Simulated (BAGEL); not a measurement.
**C3HNS (SMILES N#CC=C=S) at 4 levels**

We compute a comparison of 4 runs (B3LYP/6-31G*, B3LYP/def2-SVP, PBE0/def2-SVP, RI-MP2/def2-SVP) of C3HNS. 

The results are computed with BAGEL 1.2.2.

3 further runs of the same task are left out: 1 that didn't finish, 2 set aside as unsound or not needed.

### 1 Starting point

The species is C3HNS (6 atoms), meant as a singlet with charge 0. As SMILES, `N#CC=C=S`. Geometry: relaxed at GFN2-xTB.

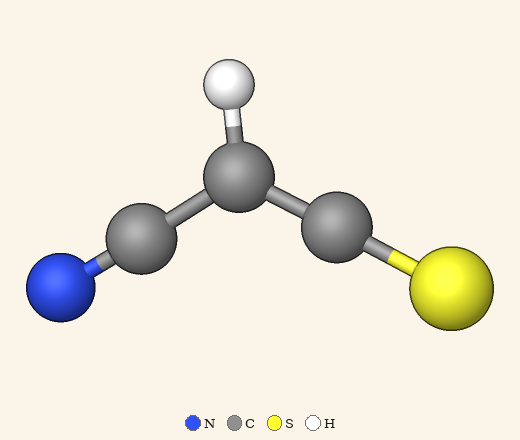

Viewed from a chosen angle; nitrogen blue, carbon grey, sulfur yellow, hydrogen white.

### 2 The energy at B3LYP/6-31G(d) (density fitting with qzvpp-jkfit, spherical functions) (run 1)

dft.json reads:

```json
{ "bagel": [

{
  "title": "molecule",
  "basis": "6-31gs.json",
  "df_basis": "qzvpp-jkfit",
  "angstrom": true,
  "geometry": [
    { "atom": "N", "xyz": [    1.152750,   -1.958900,    0.707720 ] },
    { "atom": "C", "xyz": [    0.658840,   -0.939350,    0.532730 ] },
    { "atom": "C", "xyz": [    0.063240,    0.317710,    0.344340 ] },
    { "atom": "C", "xyz": [   -0.634350,    0.608850,   -0.724800 ] },
    { "atom": "S", "xyz": [   -1.451100,    0.933140,   -1.997220 ] },
    { "atom": "H", "xyz": [    0.210620,    1.038540,    1.137220 ] }
  ]
},
{
  "title": "ks",
  "xc_func": "b3lyp"
},
{
  "title": "print",
  "file": "orbitals.molden",
  "orbitals": true
}

]}
```

The basis set 6-31G* is read from a file made from the Basis Set Exchange's data (not shown).

Started as:

```sh
$ BAGEL_NUM_THREADS=1 BAGEL dft.json > dft.out
```

The program printed:

```text
* using 1 threads per process

  ===============================================================
  ===============================================================

  *** Geometry ***

[... 19 lines left out ...]
    * Removing 10110 points whose weight is below 1.00e-10
[... 2 lines left out ...]
  === Nuclear Repulsion ===
   156.7608609622

       - DIIS with orbital gradients will be used.

  === KS iteration (b3lyp / 6-31gs.json) ===
      0       -534.15417802          0.15037811           0.56
      1       -496.31859695          0.18487433           0.54
      2       -509.08237339          0.16882114           0.47
[... 20 lines of this table left out ...]
     23       -567.78361997          0.00000001           0.46
    * SCF iteration converged.

    * Permanent dipole moment:
           (    0.636312,    -1.309071,     0.226299) a.u.

    * METHOD: KS                                  14.31

    * METHOD: PRINT                                0.01

  ===============================================================
```

It took 16 s on 1 thread of Intel Xeon at 2.50GHz (Skylake/Cascade Lake), shared host.

### 3 A single-point energy at B3LYP/def2-SVP (density fitting with qzvpp-jkfit) (run 2)

input.json reads:

```json
{ "bagel": [

{
  "title": "molecule",
  "basis": "svp",
  "df_basis": "qzvpp-jkfit",
  "angstrom": "true",
  "geometry": [
    { "atom": "N", "xyz": [       1.152750,      -1.958900,       0.707720 ] },
    { "atom": "C", "xyz": [       0.658840,      -0.939350,       0.532730 ] },
    { "atom": "C", "xyz": [       0.063240,       0.317710,       0.344340 ] },
    { "atom": "C", "xyz": [      -0.634350,       0.608850,      -0.724800 ] },
    { "atom": "S", "xyz": [      -1.451100,       0.933140,      -1.997220 ] },
    { "atom": "H", "xyz": [       0.210620,       1.038540,       1.137220 ] }
  ]
},

{
  "title": "ks",
  "xc_func": "b3lyp"
},

{
  "title": "print",
  "file": "orbitals.molden",
  "orbitals": "true"
}

]}
```

Started as:

```sh
$ BAGEL_NUM_THREADS=1 BAGEL input.json > input.out
```

The program printed:

```text
* using 1 threads per process

  ===============================================================
  ===============================================================

  *** Geometry ***

[... 19 lines left out ...]
    * Removing 10110 points whose weight is below 1.00e-10
[... 2 lines left out ...]
  === Nuclear Repulsion ===
   156.7608609622

       - DIIS with orbital gradients will be used.

  === KS iteration (b3lyp / svp) ===
      0       -535.58847789          0.11616078           0.53
      1       -500.80045643          0.20560459           0.57
      2       -506.49161660          0.16674830           0.65
[... 19 lines of this table left out ...]
     22       -567.55697600          0.00000001           0.54
    * SCF iteration converged.

    * Permanent dipole moment:
           (    0.687869,    -1.315172,     0.317070) a.u.

    * METHOD: KS                                  13.61

    * METHOD: PRINT                                0.01

  ===============================================================
```

It took 15 s on 1 thread of Intel Xeon at 2.50GHz (Skylake/Cascade Lake), shared host.

### 4 A single-point energy at PBE0/def2-SVP (density fitting with qzvpp-jkfit) (run 3)

calc.json reads:

```json
{ "bagel" : [

{
  "title" : "molecule",
  "basis" : "svp",
  "df_basis" : "qzvpp-jkfit",
  "angstrom" : true,
  "geometry" : [
    { "atom" : "N", "xyz" : [    1.152750,   -1.958900,    0.707720 ] },
    { "atom" : "C", "xyz" : [    0.658840,   -0.939350,    0.532730 ] },
    { "atom" : "C", "xyz" : [    0.063240,    0.317710,    0.344340 ] },
    { "atom" : "C", "xyz" : [   -0.634350,    0.608850,   -0.724800 ] },
    { "atom" : "S", "xyz" : [   -1.451100,    0.933140,   -1.997220 ] },
    { "atom" : "H", "xyz" : [    0.210620,    1.038540,    1.137220 ] }
  ]
},
{ "title" : "ks", "xc_func" : "pbe0" },
{ "title" : "print", "file" : "orbitals.molden", "orbitals" : true }

]}
```

Started as:

```sh
$ BAGEL_NUM_THREADS=1 BAGEL calc.json > calc.out
```

The program printed:

```text
* using 1 threads per process

  ===============================================================
  ===============================================================

  *** Geometry ***

[... 19 lines left out ...]
    * Removing 10110 points whose weight is below 1.00e-10
[... 2 lines left out ...]
  === Nuclear Repulsion ===
   156.7608609622

       - DIIS with orbital gradients will be used.

  === KS iteration (pbe0 / svp) ===
      0       -535.24288402          0.11578128           0.56
      1       -500.72022281          0.20335375           0.55
      2       -506.45374235          0.17012134           0.46
[... 18 lines of this table left out ...]
     21       -567.19791737          0.00000001           0.61
    * SCF iteration converged.

    * Permanent dipole moment:
           (    0.679987,    -1.321103,     0.298251) a.u.

    * METHOD: KS                                  12.74

    * METHOD: PRINT                                0.02

  ===============================================================
```

Wall time 14 s (1 thread of Intel Xeon at 2.50GHz (Skylake/Cascade Lake), shared host).

### 5 A single-point energy at RI-MP2/def2-SVP (density fitting with qzvpp-jkfit) (run 4)

input.json reads:

```json
{ "bagel" : [

{
  "title" : "molecule",
  "basis" : "svp",
  "df_basis" : "qzvpp-jkfit",
  "angstrom" : true,
  "geometry" : [
    { "atom" : "N", "xyz" : [       1.152750,      -1.958900,       0.707720 ] },
    { "atom" : "C", "xyz" : [       0.658840,      -0.939350,       0.532730 ] },
    { "atom" : "C", "xyz" : [       0.063240,       0.317710,       0.344340 ] },
    { "atom" : "C", "xyz" : [      -0.634350,       0.608850,      -0.724800 ] },
    { "atom" : "S", "xyz" : [      -1.451100,       0.933140,      -1.997220 ] },
    { "atom" : "H", "xyz" : [       0.210620,       1.038540,       1.137220 ] }
  ]
},

{
  "title" : "hf"
},

{
  "title" : "mp2",
  "ncore" : 9
}

]}
```

Started as:

```sh
$ BAGEL_NUM_THREADS=1 BAGEL input.json > input.out
```

The program printed:

```text
* using 1 threads per process

  ===============================================================
  ===============================================================

  *** Geometry ***

[... 30 lines left out ...]
    * SCF iteration converged.
[... 1 line left out ...]
    * Permanent dipole moment:
[... 2 lines left out ...]
    * METHOD: HF                                   2.25

  *** RHF ***

  === Nuclear Repulsion ===
   156.7608609622

      * DIIS with orbital gradients will be used.

  === RHF iteration (svp) ===
      0       -565.84083573          0.00000000           0.10
    * SCF iteration converged.

    * Permanent dipole moment:
           (    0.664104,    -1.367939,     0.234814) a.u.

  === DF-MP2 calculation ===

    * freezing 9 orbitals
    * 3-index integral transformation done
    * assembly done

      MP2 correlation energy:   -0.6547392035      0.06

      MP2 total energy:       -566.4955749315

    * METHOD: MP2                                  0.28

  ===============================================================
```

It took 3.6 s on 1 thread of Intel Xeon at 2.50GHz (Skylake/Cascade Lake), shared host.

### 6 Overview of the runs

```
run                                                                 level  frozen core orbitals  energy (Eh)  dipole moment (D)  HOMO energy (eV)  LUMO energy (eV)  wall time
  1  B3LYP/6-31G* (density fitting with qzvpp-jkfit, spherical functions)                     –  -567.783620               3.74             -6.97             -3.17       16 s
  2                     B3LYP/def2-SVP (density fitting with qzvpp-jkfit)                     –  -567.556976               3.86             -7.04             -3.20       15 s
  3                      PBE0/def2-SVP (density fitting with qzvpp-jkfit)                     –  -567.197917               3.85             -7.34             -3.10       14 s
  4                    RI-MP2/def2-SVP (density fitting with qzvpp-jkfit)                     9  -566.495575                  –                 –                 –      3.6 s
```

### 7 Outcome

| quantity | value |
| --- | --- |
| run 4: total energy | -566.49557 Eh |
| run 4: correlation energy (9 core orbitals frozen) | -654.7 mEh |

In words: Over runs 1, 2, 3 the dipole moment (its size) runs from 3.74 D (B3LYP/6-31G*) to 3.86 D (B3LYP/def2-SVP). Over runs 1, 2, 3 the HOMO–LUMO gap runs from 3.81 eV (B3LYP/6-31G*) to 4.24 eV (PBE0/def2-SVP). The two ends differ in method and basis. Totals of different functionals can't be ranked against each other. All runs together took 48 s, the longest 16 s.
